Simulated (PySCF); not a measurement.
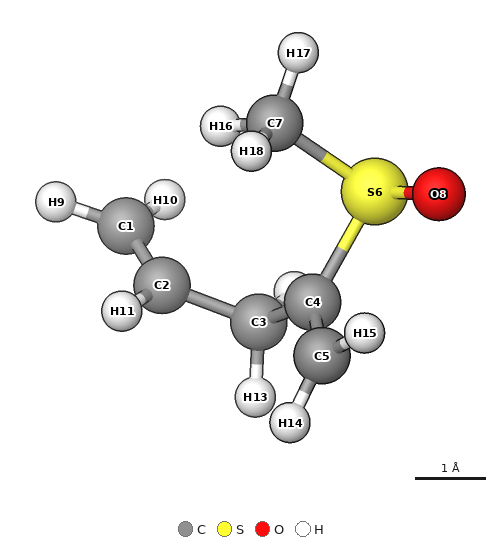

The structure as given in the input (ball-and-stick view, seen at a tilt; atoms are numbered from 1 in the order of the input). Bond lengths as drawn: C–C 1.32 to 1.50 Å, C–H 1.08 to 1.09 Å, C–S 1.84 to 1.85 Å and O–S 1.46 Å.

**C6H10OS: excited-state calculation**

- system: C6H10OS
- method: TDDFT PBE0/def2-SVPD, vertical, gas phase, core orbitals frozen in the response (PySCF 2.14.0)

The geometry comes from this level: GFN2-xTB.

Input
```
{"job": {"kind": "uv", "xc": "PBE0", "basis": "def2-SVPD", "nstates": 6, "ntriplets": 2}, "charge": 0, "multiplicity": 1}
C     -1.855575     1.757255    -0.077879
C     -1.446641     0.709433     0.612429
C     -1.258267    -0.663599     0.035743
C      0.142945    -1.156501     0.227586
C      0.606232    -1.885320     1.222045
S      1.293582    -0.723464    -1.137330
C      1.713207     0.944304    -0.452199
O      2.491286    -1.537430    -0.933910
H     -1.986660     2.723698     0.378307
H     -2.086994     1.689458    -1.128726
H     -1.218902     0.798787     1.666463
H     -1.493758    -0.651232    -1.030428
H     -1.947968    -1.347483     0.539563
H     -0.000687    -2.212951     2.050092
H      1.640339    -2.192207     1.219347
H      0.820732     1.558296    -0.452291
H      2.473560     1.374167    -1.096274
H      2.104810     0.821106     0.551525
```

The first line tells a small driver script what to run in PySCF; the rest is the geometry in Å.

Run as:
```bash
OMP_NUM_THREADS=1 python <driver script> task.json out
```

Output
```
coarse grid: 15432 points
cycle   1  E = -706.8863871855  dE =  1.164e+00  |g| = 8.698e-01  |ddm| = 7.663e+00
cycle   2  E = -706.1627330307  dE =  7.237e-01  |g| = 2.046e+00  |ddm| = 3.648e+00
cycle   3  E = -707.0349032491  dE = -8.722e-01  |g| = 2.381e-01  |ddm| = 2.832e+00
cycle   4  E = -707.0475052206  dE = -1.260e-02  |g| = 9.954e-02  |ddm| = 6.069e-01
cycle   5  E = -707.0498144150  dE = -2.309e-03  |g| = 3.510e-02  |ddm| = 2.355e-01
cycle   6  E = -707.0501042132  dE = -2.898e-04  |g| = 8.232e-03  |ddm| = 7.032e-02
cycle   7  E = -707.0501214050  dE = -1.719e-05  |g| = 2.170e-03  |ddm| = 1.937e-02
cycle   8  E = -707.0501226949  dE = -1.290e-06  |g| = 4.944e-04  |ddm| = 5.677e-03
final grid: 143928 points
cycle   9  E = -707.1381847651  dE = -4.159e-05  |g| = 1.049e-02  |ddm| = 2.080e-01
cycle  10  E = -707.1381436798  dE =  4.109e-05  |g| = 1.701e-02  |ddm| = 4.610e-02
cycle  11  E = -707.1382098183  dE = -6.614e-05  |g| = 3.529e-03  |ddm| = 2.731e-02
cycle  12  E = -707.1382125036  dE = -2.685e-06  |g| = 3.261e-04  |ddm| = 5.360e-03
cycle  13  E = -707.1382125290  dE = -2.534e-08  |g| = 1.576e-04  |ddm| = 1.203e-03
cycle  14  E = -707.1382125351  dE = -6.104e-09  |g| = 5.316e-05  |ddm| = 4.196e-04
cycle  15  E = -707.1382125358  dE = -6.789e-10  |g| = 1.378e-05  |ddm| = 1.379e-04
```

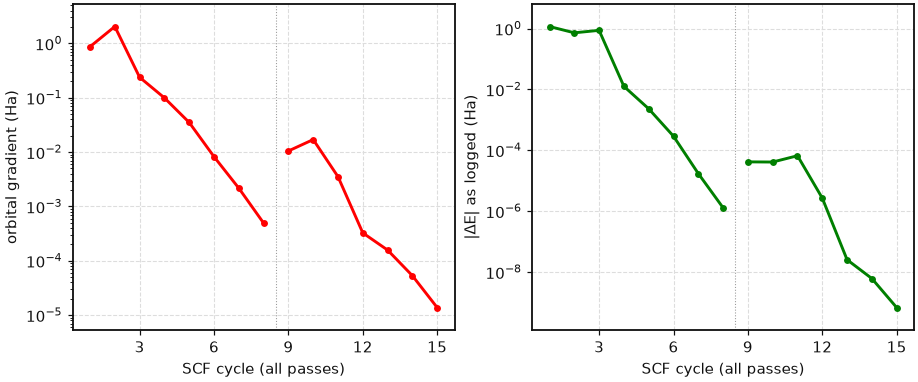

Convergence of the self-consistent field: orbital gradient and size of the energy change against the SCF cycle. The dotted line marks the change from a coarse to the final integration grid. The first 8 cycles use a coarse grid, the final grid takes over at cycle 9, and the field converges after 15 cycles in all.

```
converged SCF energy = -707.1382125358

Static polarisability (au): isotropic 97.004, principal 79.266 96.505 115.240

Singlet excitations
state   eV       nm        f      main configurations
  1   4.8322    256.6   0.03351   H->L 0.92
  2   5.6479    219.5   0.00084   H->L+1 0.84
  3   5.7887    214.2   0.00184   H-1->L 0.83
  4   6.0328    205.5   0.03237   H->L+2 0.68, H->L+4 0.14, H->L+3 0.10
  5   6.3561    195.1   0.03417   H-3->L 0.54, H-2->L 0.23, H->L+3 0.09
  6   6.3799    194.3   0.02888   H->L+3 0.68, H-2->L 0.10, H->L+4 0.09

Triplet excitations (Tamm-Dancoff, eV): 4.0666 4.3913
```

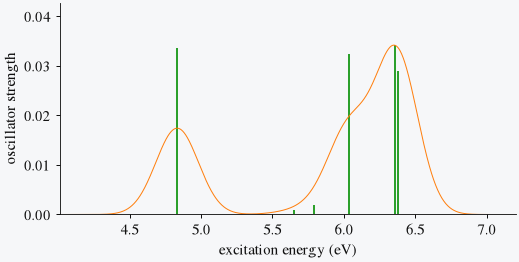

Computed excitations as sticks (degenerate states added up, dark ones marked on the axis), with a Gaussian envelope of 0.35 eV full width at half maximum, scaled to the tallest. Of the 6 states the lowest lies at 4.83 eV (f = 0.034); the strongest line is at 6.36 eV, or 195 nm (f = 0.034).

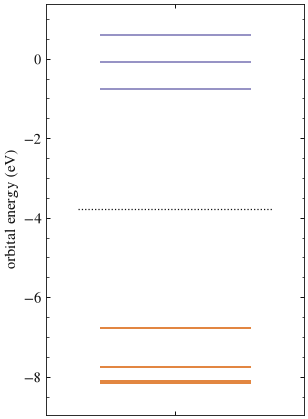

Orbital energies near the frontier; the dotted line parts filled from empty levels, and levels within 0.02 eV of each other stand side by side. Highest filled −6.78 eV, lowest empty −0.77 eV, 6.01 eV apart.

Summary

```json
{"quantity": "outcome", "value": "converged"}
{"quantity": "total energy", "value": "−707.138213 hartree"}
{"quantity": "HOMO", "value": "−6.78 eV"}
{"quantity": "LUMO", "value": "−0.77 eV"}
{"quantity": "dipole moment", "value": "4.02 D"}
{"quantity": "mean polarisability", "value": "97.00 a.u."}
{"quantity": "lowest singlet excitation", "value": "4.83 eV"}
{"quantity": "hardware", "value": "1 CPU thread, shared host"}
{"quantity": "wall time", "value": "59 s"}
{"quantity": "peak memory", "value": "1 GiB"}
```

Hardware used: one thread of Arm Neoverse V2. The machine was shared with other jobs.
